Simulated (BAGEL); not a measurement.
# HF/def2-SVP (density fitting with qzvpp-jkfit) run of CH2ClNSe (SMILES NC(Cl)=[Se])

Aim: the vertical singlet–triplet gap of CH2ClNSe at HF/def2-SVP (density fitting with qzvpp-jkfit), from 2 runs. 

The results are computed with BAGEL 1.2.2.

6 further runs of the same task are left out: 6 that didn't finish.

**1. The system as given**

CH2ClNSe: 6 atoms, total charge 0, spin state singlet. SMILES: `NC(Cl)=[Se]`. Geometry: relaxed at PBE0-D4/def2-TZVP. This is one conformer, not always the lowest.

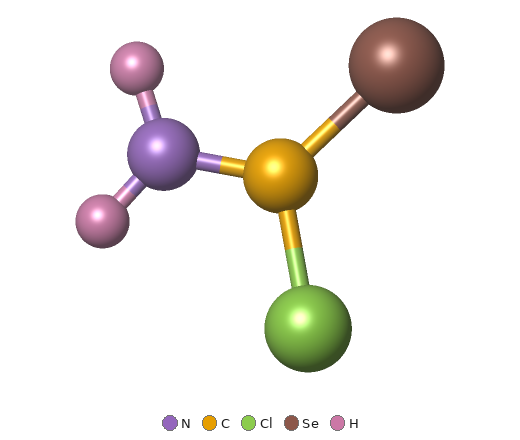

The structure, seen from a chosen angle (nitrogen purple, carbon amber, chlorine green, selenium brown, hydrogen pink).

**2. The energy at HF/def2-SVP (density fitting with qzvpp-jkfit)**

The input, input.json:

```json
{ "bagel" : [

{
  "title" : "molecule",
  "basis" : "svp",
  "df_basis" : "qzvpp-jkfit",
  "angstrom" : "true",
  "geometry" : [
    { "atom" : "N", "xyz" : [   -0.536000,    0.516800,    0.164200 ] },
    { "atom" : "C", "xyz" : [    0.388900,   -0.379500,   -0.171400 ] },
    { "atom" : "Cl", "xyz" : [    1.079300,   -1.129200,    1.235900 ] },
    { "atom" : "Se", "xyz" : [    0.883700,   -0.787400,   -1.828700 ] },
    { "atom" : "H", "xyz" : [   -0.768000,    0.699100,    1.126000 ] },
    { "atom" : "H", "xyz" : [   -1.005800,    1.016200,   -0.572200 ] }
  ]
},
{
  "title" : "hf"
},
{
  "title" : "print",
  "file" : "orbitals.molden",
  "orbitals" : "true"
}

]}
```

Run with:

```sh
$ BAGEL_NUM_THREADS=1 BAGEL input.json > input.out
```

The log of the run:

```text
* using 1 threads per process

  ===============================================================
  ===============================================================

  *** Geometry ***

  { "atom" : "N", "xyz" : [     -1.012893,      0.976610,      0.310293 ] },
  { "atom" : "C", "xyz" : [      0.734914,     -0.717151,     -0.323899 ] },
  { "atom" : "Cl", "xyz" : [      2.039581,     -2.133879,      2.335513 ] },
  { "atom" : "Se", "xyz" : [      1.669951,     -1.487970,     -3.455742 ] },
  { "atom" : "H", "xyz" : [     -1.451310,      1.321108,      2.127832 ] },
  { "atom" : "H", "xyz" : [     -1.900687,      1.920340,     -1.081301 ] },

  Number of auxiliary basis functions:      582

  Since a DF basis is specified, we compute 2- and 3-index integrals:
    o Being stored without compression. Storage requirement is 0.036 GB

  Number of basis functions:       88
  Number of electrons      :       66

    * METHOD: MOLECULE                             0.35

  *** RHF ***

  === Nuclear Repulsion ===
   305.5889539306

      * DIIS with orbital gradients will be used.

  === RHF iteration (svp) ===
      0      -2952.19377154          0.01203816           0.12
      1      -2952.26647589          0.00716297           0.12
      2      -2952.29154844          0.00141638           0.12
      3      -2952.29306135          0.00053014           0.12
      4      -2952.29325681          0.00014118           0.12
      5      -2952.29328211          0.00005233           0.12
      6      -2952.29328637          0.00001946           0.12
      7      -2952.29328694          0.00000457           0.12
      8      -2952.29328697          0.00000187           0.12
      9      -2952.29328697          0.00000087           0.12
     10      -2952.29328697          0.00000046           0.12
     11      -2952.29328697          0.00000023           0.12
     12      -2952.29328697          0.00000009           0.12
     13      -2952.29328697          0.00000004           0.12
     14      -2952.29328697          0.00000002           0.12
     15      -2952.29328697          0.00000001           0.12
    * SCF iteration converged.

    * Permanent dipole moment:
           (    1.023123,    -0.957163,    -1.082198) a.u.

    * METHOD: HF                                   2.15

    * METHOD: PRINT                                0.02

  ===============================================================
```

Run time: 2.7 s. Hardware: 1 thread of Arm Neoverse V1, shared host; peak memory 0.16 GiB.

**3. The triplet, same level**

The input, input.json:

```json
{ "bagel" : [

{
  "title" : "molecule",
  "basis" : "svp",
  "df_basis" : "qzvpp-jkfit",
  "angstrom" : true,
  "geometry" : [
    { "atom" : "N", "xyz" : [      -0.536000,       0.516800,       0.164200 ] },
    { "atom" : "C", "xyz" : [       0.388900,      -0.379500,      -0.171400 ] },
    { "atom" : "Cl", "xyz" : [       1.079300,      -1.129200,       1.235900 ] },
    { "atom" : "Se", "xyz" : [       0.883700,      -0.787400,      -1.828700 ] },
    { "atom" : "H", "xyz" : [      -0.768000,       0.699100,       1.126000 ] },
    { "atom" : "H", "xyz" : [      -1.005800,       1.016200,      -0.572200 ] }
  ]
},

{
  "title" : "uhf",
  "nopen" : 2
},

{
  "title" : "print",
  "file" : "orbitals.molden",
  "orbitals" : true
}

]}
```

Run with:

```sh
$ BAGEL_NUM_THREADS=1 BAGEL input.json > input.out
```

The log of the run:

```text
* using 1 threads per process

  ===============================================================
  ===============================================================

  *** Geometry ***

  { "atom" : "N", "xyz" : [     -1.012893,      0.976610,      0.310293 ] },
  { "atom" : "C", "xyz" : [      0.734914,     -0.717151,     -0.323899 ] },
  { "atom" : "Cl", "xyz" : [      2.039581,     -2.133879,      2.335513 ] },
  { "atom" : "Se", "xyz" : [      1.669951,     -1.487970,     -3.455742 ] },
  { "atom" : "H", "xyz" : [     -1.451310,      1.321108,      2.127832 ] },
  { "atom" : "H", "xyz" : [     -1.900687,      1.920340,     -1.081301 ] },

  Number of auxiliary basis functions:      582

  Since a DF basis is specified, we compute 2- and 3-index integrals:
    o Being stored without compression. Storage requirement is 0.036 GB

  Number of basis functions:       88
  Number of electrons      :       66

    * METHOD: MOLECULE                             0.35

  *** Open-shell HF ***

  === Nuclear Repulsion ===
   305.5889539306

      * DIIS with orbital gradients will be used.

  === UHF iteration (svp) ===
      0      -2952.08987808          0.02525980           0.24
      1      -2952.18554396          0.01429006           0.23
      2      -2952.20714087          0.00776156           0.23
      3      -2952.21541711          0.00095429           0.23
      4      -2952.21631230          0.00033998           0.23
      5      -2952.21645248          0.00014959           0.23
      6      -2952.21654479          0.00005364           0.23
      7      -2952.21656318          0.00002566           0.23
      8      -2952.21656768          0.00001505           0.23
      9      -2952.21656977          0.00000574           0.23
     10      -2952.21656992          0.00000267           0.23
     11      -2952.21656994          0.00000116           0.23
     12      -2952.21656994          0.00000048           0.23
     13      -2952.21656994          0.00000021           0.23
     14      -2952.21656994          0.00000012           0.23
     15      -2952.21656994          0.00000007           0.23
     16      -2952.21656994          0.00000004           0.23
     17      -2952.21656994          0.00000002           0.23
     18      -2952.21656994          0.00000002           0.24
     19      -2952.21656994          0.00000001           0.24
     20      -2952.21656994          0.00000001           0.23
     21      -2952.21656994          0.00000001           0.23
     22      -2952.21656994          0.00000001           0.24
     23      -2952.21656994          0.00000001           0.23
     24      -2952.21656994          0.00000001           0.23
     25      -2952.21656994          0.00000001           0.23
    * SCF iteration converged.

    * S^2 (UHF) is 2.0267

    * Permanent dipole moment:
           (    0.621405,    -0.617623,     0.090073) a.u.

    * METHOD: UHF                                  6.34

    * METHOD: PRINT                                0.02

  ===============================================================
```

Wall time 6.9 s (1 thread of Arm Neoverse V1, shared host); peak memory 0.16 GiB.

**4. What came out**

At HF/def2-SVP (density fitting with qzvpp-jkfit):

| quantity | value |
| --- | --- |
| singlet: total energy | -2952.29329 Eh |
| singlet: dipole moment | 4.50 D |
| singlet: HOMO energy | -8.62 eV |
| singlet: LUMO energy | 2.33 eV |
| singlet: HOMO–LUMO gap | 10.94 eV |
| triplet: total energy | -2952.21657 Eh |
| triplet: dipole moment | 2.24 D |
| triplet: ⟨S²⟩ | 2.027 |
| vertical energy of the triplet above the singlet | 2.088 eV |

What this shows: At this shape the triplet lies 2.09 eV (201 kJ/mol) above the singlet.
